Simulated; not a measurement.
Nudged elastic band of GePH7O4 (part 2 of 2)

GePH7O4; RKS PBE/def2-SVP. It belongs to a series of runs on one base structure; here: band between the two ends.

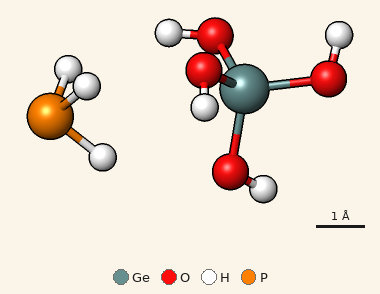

The input geometry (ball-and-stick view, seen at a tilt). Sticks mark near contacts.

The last band as extended XYZ, continued
```
13
Properties=species:S:1:pos:R:3:forces:R:3 image=6 energy=-74073.52351
Ge    0.3569    0.2222   -0.0661    0.0724   0.0234  -0.0901
O    -0.9118    0.1951    2.3082   -0.0539  -0.0589   0.0552
H    -1.5666    0.6434    1.7279   -0.0218  -0.0581  -0.0569
O     0.9521    0.3007   -1.7611   -0.0119  -0.0485  -0.0374
H     1.7421   -0.2653   -1.8424   -0.0113  -0.0462  -0.1084
O    -1.3096    0.9034   -0.2648    0.1049   0.0345   0.0285
H    -1.5209    0.8766   -1.2199   -0.0220   0.0150   0.0556
O     0.3899   -1.5236    0.3324    0.0137   0.0289   0.0238
H    -0.0601   -1.6194    1.1976   -0.0035   0.0862   0.0252
P     1.6813    1.6417    1.2696   -0.0060   0.0113   0.0022
H     2.8123    0.7585    1.1536    0.0073   0.0176   0.0073
H     2.0595    2.4386    0.1355    0.0370   0.0024  -0.0216
H    -0.3064    0.9235    2.5609   -0.1048  -0.0077   0.1165
13
Properties=species:S:1:pos:R:3:forces:R:3 image=7 energy=-74073.67823
Ge    0.4954    0.2930   -0.1501    0.0266   0.0277  -0.0177
O    -1.0664    0.0242    2.3553   -0.0180  -0.0421   0.0157
H    -1.5271    0.4485    1.5917    0.0053  -0.0129  -0.0306
O     1.0142    0.2137   -1.8632    0.0074  -0.0068  -0.0164
H     1.6047   -0.5527   -1.9914   -0.0214  -0.0390  -0.0233
O    -1.1660    1.0233   -0.2327    0.0212   0.0133  -0.0007
H    -1.5901    0.7491   -1.0701   -0.0144   0.0015   0.0270
O     0.4561   -1.3943    0.4341    0.0073   0.0086   0.0102
H    -0.0280   -1.3306    1.2941   -0.0096   0.0478   0.0096
P     1.6991    1.7689    1.2056    0.0102   0.0032   0.0042
H     2.8656    0.9263    1.1501    0.0118   0.0145   0.0061
H     2.1124    2.5607    0.0776    0.0073   0.0035  -0.0070
H    -0.5511    0.7653    2.7304   -0.0336  -0.0192   0.0228
13
Properties=species:S:1:pos:R:3:forces:R:3 image=8 energy=-74073.73371
Ge    0.6211    0.3561   -0.1283    0.0162   0.0081  -0.0122
O    -1.2872   -0.1779    2.2831   -0.0102  -0.0056  -0.0077
H    -1.5537    0.3318    1.4754   -0.0024  -0.0085  -0.0058
O     1.1357    0.1574   -1.8337    0.0022  -0.0071   0.0116
H     1.4001   -0.7741   -1.9660   -0.0147  -0.0115  -0.0072
O    -1.0593    1.0700   -0.1816   -0.0010   0.0080   0.0060
H    -1.5120    0.7660   -0.9934    0.0058   0.0044   0.0064
O     0.5611   -1.2864    0.5602    0.0085   0.0060   0.0066
H    -0.0568   -1.1987    1.3374   -0.0077   0.0123   0.0037
P     1.8095    1.9097    1.1378    0.0147   0.0052   0.0055
H     3.0162    1.1320    1.0232    0.0097   0.0082  -0.0068
H     2.1164    2.7023   -0.0242   -0.0039  -0.0001  -0.0097
H    -0.8724    0.5071    2.8416   -0.0174  -0.0195   0.0097
13
Properties=species:S:1:pos:R:3:forces:R:3 image=9 energy=-74073.76130
Ge    0.7116    0.4057   -0.0641    0.0079  -0.0013  -0.0007
O    -1.4818   -0.3702    2.1951   -0.0052  -0.0041  -0.0024
H    -1.6094    0.2317    1.4149   -0.0019  -0.0025  -0.0021
O     1.1351    0.1053   -1.7811   -0.0009  -0.0012   0.0013
H     1.2451   -0.8597   -1.8952   -0.0046  -0.0022   0.0018
O    -0.9807    1.1100   -0.0710    0.0029   0.0030   0.0050
H    -1.4093    0.8798   -0.9195    0.0040   0.0038   0.0016
O     0.6659   -1.1845    0.7309    0.0003   0.0018   0.0058
H    -0.0781   -1.1270    1.4000    0.0006   0.0009   0.0000
P     1.9872    2.0195    1.0218    0.0041   0.0094  -0.0006
H     3.1958    1.2694    0.7934    0.0016  -0.0021  -0.0077
H     2.1398    2.7739   -0.1959    0.0005   0.0022  -0.0037
H    -1.2026    0.2416    2.9021   -0.0093  -0.0076   0.0017
13
Properties=species:S:1:pos:R:3:forces:R:3 image=10 energy=-74073.76912
Ge    0.7768    0.4686    0.0175   -0.0019   0.0064  -0.0040
O    -1.6437   -0.5643    2.0623    0.0064   0.0098  -0.0019
H    -1.6731    0.1278    1.3480    0.0006  -0.0056   0.0070
O     1.0801    0.0696   -1.7087   -0.0015  -0.0031   0.0077
H     1.1383   -0.9044   -1.7771    0.0000   0.0017  -0.0045
O    -0.9237    1.1592    0.0577   -0.0036   0.0009  -0.0073
H    -1.3120    1.0468   -0.8333    0.0050  -0.0008   0.0093
O     0.7714   -1.0501    0.9363   -0.0134  -0.0057   0.0129
H    -0.0880   -1.0742    1.4591    0.0134   0.0056  -0.0114
P     2.1637    2.1186    0.8909   -0.0003   0.0012  -0.0044
H     3.3339    1.3358    0.5821   -0.0014   0.0002   0.0011
H     2.2074    2.8017   -0.3780   -0.0013  -0.0057   0.0039
H    -1.5125   -0.0396    2.8745   -0.0021  -0.0048  -0.0085
```

The run was set up as follows.

The input
```yaml
crystal:
  periodic: [false, false, false]
  atoms:
    - { symbol: Ge, position_ang: [-0.236622, -0.413483, -0.039117] }
    - { symbol: O, position_ang: [-0.30632, -0.43389, 1.737664] }
    - { symbol: H, position_ang: [-0.069309, 0.451568, 2.079072] }
    - { symbol: O, position_ang: [1.388354, -0.38233, -0.776869] }
    - { symbol: H, position_ang: [1.741614, -1.290987, -0.832694] }
    - { symbol: O, position_ang: [-1.02321, 1.098433, -0.570465] }
    - { symbol: H, position_ang: [-0.69791, 1.336923, -1.460031] }
    - { symbol: O, position_ang: [-1.000677, -1.929079, -0.573603] }
    - { symbol: H, position_ang: [-1.69213, -2.189746, 0.06467] }
    - { symbol: P, position_ang: [1.857654, 2.823357, 1.518648] }
    - { symbol: H, position_ang: [2.355818, 1.650491, 0.845773] }
    - { symbol: H, position_ang: [0.574453, 2.710212, 0.869627] }
    - { symbol: H, position_ang: [1.426986, 2.06403, 2.668726] }
basis:
  gaussian: { orbitals: def2-SVP }
hamiltonian:
  xc: pbe
neb:
  order_check: false
  images: 9
  f_tol: 0.05
  max_iterations: 60
  final_atoms:
    - { symbol: Ge, position_ang: [0.77683706, 0.46859172, 0.01750139] }
    - { symbol: O, position_ang: [-1.64371866, -0.56427403, 2.06225331] }
    - { symbol: H, position_ang: [-1.67308698, 0.12779776, 1.34802954] }
    - { symbol: O, position_ang: [1.0800758, 0.06964263, -1.70867269] }
    - { symbol: H, position_ang: [1.13829671, -0.90438564, -1.77708023] }
    - { symbol: O, position_ang: [-0.92366868, 1.15917371, 0.05774097] }
    - { symbol: H, position_ang: [-1.31197465, 1.04683738, -0.83328121] }
    - { symbol: O, position_ang: [0.77144344, -1.05013978, 0.93631202] }
    - { symbol: H, position_ang: [-0.08799881, -1.07422572, 1.45909879] }
    - { symbol: P, position_ang: [2.16367232, 2.1185861, 0.89089958] }
    - { symbol: H, position_ang: [3.33390091, 1.33579243, 0.58207252] }
    - { symbol: H, position_ang: [2.20741856, 2.80168449, -0.37796391] }
    - { symbol: H, position_ang: [-1.51249601, -0.03958206, 2.87449093] }
  initial_path:
    images:
      - { positions_ang: [[-0.236622, -0.413483, -0.039117], [-0.30632, -0.43389, 1.737664], [-0.069309, 0.451568, 2.079072], [1.388354, -0.38233, -0.776869], [1.741614, -1.290987, -0.832694], [-1.02321, 1.098433, -0.570465], [-0.69791, 1.336923, -1.460031], [-1.000677, -1.929079, -0.573603], [-1.69213, -2.189746, 0.06467], [1.857654, 2.823357, 1.518648], [2.355818, 1.650491, 0.845773], [0.574453, 2.710212, 0.869627], [1.426986, 2.06403, 2.668726]] }
      - { positions_ang: [[-0.18903482, -0.33219811, -0.03007537], [-0.24216989, -0.34450792, 1.81532229], [-0.23350998, 0.30654344, 2.15753551], [1.44401586, -0.30531179, -0.74024399], [1.79152385, -1.22227787, -0.80684703], [-0.98844668, 1.16351435, -0.57469921], [-0.91960148, 1.30598145, -1.32919287], [-0.96505528, -1.83616474, -0.57177122], [-1.60731128, -2.13720607, 0.09476455], [1.75315685, 2.66778085, 1.37268811], [2.37193485, 1.64479359, 0.99241769], [0.82192392, 2.72023405, 0.62735294], [1.28127508, 1.86431779, 2.5241496]] }
      - { positions_ang: [[-0.14144765, -0.25091322, -0.02103374], [-0.17801977, -0.25512583, 1.89298059], [-0.39771096, 0.16151888, 2.23599902], [1.49967771, -0.22829359, -0.70361898], [1.84143369, -1.15356875, -0.78100005], [-0.95368336, 1.22859569, -0.57893341], [-1.14129295, 1.27503989, -1.19835474], [-0.92943355, -1.74325049, -0.56993945], [-1.52249257, -2.08466614, 0.12485909], [1.6486597, 2.51220471, 1.22672822], [2.38805171, 1.63909618, 1.13906237], [1.06939485, 2.73025609, 0.38507888], [1.13556415, 1.66460557, 2.3795732]] }
      - { positions_ang: [[-0.09386047, -0.16962833, -0.01199212], [-0.11386966, -0.16574375, 1.97063888], [-0.56191194, 0.01649431, 2.31446253], [1.55533957, -0.15127538, -0.66699397], [1.89134354, -1.08485962, -0.75515308], [-0.91892004, 1.29367704, -0.58316762], [-1.36298443, 1.24409834, -1.06751661], [-0.89381183, -1.65033623, -0.56810767], [-1.43767385, -2.0321262, 0.15495364], [1.54416254, 2.35662856, 1.08076832], [2.40416856, 1.63339877, 1.28570706], [1.31686577, 2.74027814, 0.14280483], [0.98985323, 1.46489336, 2.2349968]] }
      - { positions_ang: [[-0.04627329, -0.08834344, -0.00295049], [-0.04971955, -0.07636167, 2.04829718], [-0.72611292, -0.12853025, 2.39292604], [1.61100142, -0.07425717, -0.63036896], [1.94125339, -1.0161505, -0.7293061], [-0.88415672, 1.35875838, -0.58740182], [-1.58467591, 1.21315679, -0.93667848], [-0.8581901, -1.55742197, -0.56627589], [-1.35285513, -1.97958627, 0.18504819], [1.43966539, 2.20105242, 0.93480843], [2.42028542, 1.62770136, 1.43235175], [1.5643367, 2.75030019, -0.09946923], [0.84414231, 1.26518114, 2.0904204]] }
      - { positions_ang: [[0.00131389, -0.00705855, 0.00609114], [0.01443057, 0.01302041, 2.12595547], [-0.8903139, -0.27355481, 2.47138955], [1.66666328, 0.00276104, -0.59374396], [1.99116323, -0.94744137, -0.70345913], [-0.8493934, 1.42383973, -0.59163603], [-1.80636738, 1.18221523, -0.80584035], [-0.82256838, -1.46450772, -0.56444411], [-1.26803642, -1.92704634, 0.21514274], [1.33516824, 2.04547627, 0.78884854], [2.43640227, 1.62200395, 1.57899644], [1.81180762, 2.76032223, -0.34174329], [0.69843139, 1.06546893, 1.945844]] }
      - { positions_ang: [[0.15641852, 0.0880715, 0.00837319], [-0.31719928, -0.10243848, 2.11321504], [-1.04686852, -0.1932843, 2.24671755], [1.54934578, 0.01613736, -0.8167297], [1.82058993, -0.93883023, -0.91818335], [-0.86424846, 1.37090653, -0.46176063], [-1.70748884, 1.15513966, -0.81132852], [-0.50376602, -1.38163413, -0.26429289], [-1.0320289, -1.75648222, 0.46393395], [1.50086905, 2.06009824, 0.80925875], [2.615902, 1.56476164, 1.37961165], [1.89092981, 2.76859468, -0.34898742], [0.25624591, 0.84445873, 2.13157338]] }
      - { positions_ang: [[0.31152316, 0.18320156, 0.01065524], [-0.64882912, -0.21789737, 2.10047461], [-1.20342314, -0.11301378, 2.02204554], [1.43202829, 0.02951368, -1.03971545], [1.65001663, -0.93021908, -1.13290757], [-0.87910351, 1.31797332, -0.33188523], [-1.60861029, 1.12806409, -0.81681669], [-0.18496365, -1.29876054, 0.03585834], [-0.79602138, -1.58591809, 0.71272516], [1.66656987, 2.0747202, 0.82966896], [2.79540173, 1.50751934, 1.18022687], [1.970052, 2.77686714, -0.35623154], [-0.18593957, 0.62344853, 2.31730277]] }
      - { positions_ang: [[0.46662779, 0.27833161, 0.01293729], [-0.98045897, -0.33335625, 2.08773417], [-1.35997775, -0.03274327, 1.79737354], [1.31471079, 0.04289, -1.26270119], [1.47944332, -0.92160793, -1.34763179], [-0.89395857, 1.26504012, -0.20200983], [-1.50973175, 1.10098852, -0.82230487], [0.13383871, -1.21588695, 0.33600956], [-0.56001386, -1.41535397, 0.96151637], [1.83227069, 2.08934217, 0.85007917], [2.97490145, 1.45027704, 0.98084208], [2.04917418, 2.78513959, -0.36347566], [-0.62812505, 0.40243834, 2.50303216]] }
      - { positions_ang: [[0.62173242, 0.37346166, 0.01521934], [-1.31208881, -0.44881514, 2.07499374], [-1.51653237, 0.04752724, 1.57270154], [1.1973933, 0.05626631, -1.48568694], [1.30887002, -0.91299679, -1.56235601], [-0.90881362, 1.21210691, -0.07213443], [-1.4108532, 1.07391295, -0.82779304], [0.45264107, -1.13301337, 0.63616079], [-0.32400633, -1.24478984, 1.21030758], [1.9979715, 2.10396414, 0.87048937], [3.15440118, 1.39303473, 0.7814573], [2.12829637, 2.79341204, -0.37071979], [-1.07031053, 0.18142814, 2.68876155]] }
      - { positions_ang: [[0.77683706, 0.46859172, 0.01750139], [-1.64371866, -0.56427403, 2.06225331], [-1.67308698, 0.12779776, 1.34802954], [1.0800758, 0.06964263, -1.70867269], [1.13829671, -0.90438564, -1.77708023], [-0.92366868, 1.15917371, 0.05774097], [-1.31197465, 1.04683738, -0.83328121], [0.77144344, -1.05013978, 0.93631202], [-0.08799881, -1.07422572, 1.45909879], [2.16367232, 2.1185861, 0.89089958], [3.33390091, 1.33579243, 0.58207252], [2.20741856, 2.80168449, -0.37796391], [-1.51249601, -0.03958206, 2.87449093]] }
```

Launch command:
```bash
dft run input.yaml --threads 4 --pin off --max-ram 5120MiB --backend cpu --events-out ev --progress --plain --runs-dir out
```

Summary

- outcome: converged
- highest image above the start: 1.353 eV
- highest image above the end: 1.717 eV
- hardware: 4 threads of Arm Neoverse V1, 24 GiB of memory available, shared host
- wall time: 11 min (CPU time 40 min)
- peak memory: 0.23 GiB

Remarks

Whether the highest image is a saddle point, and of what order, was not checked.
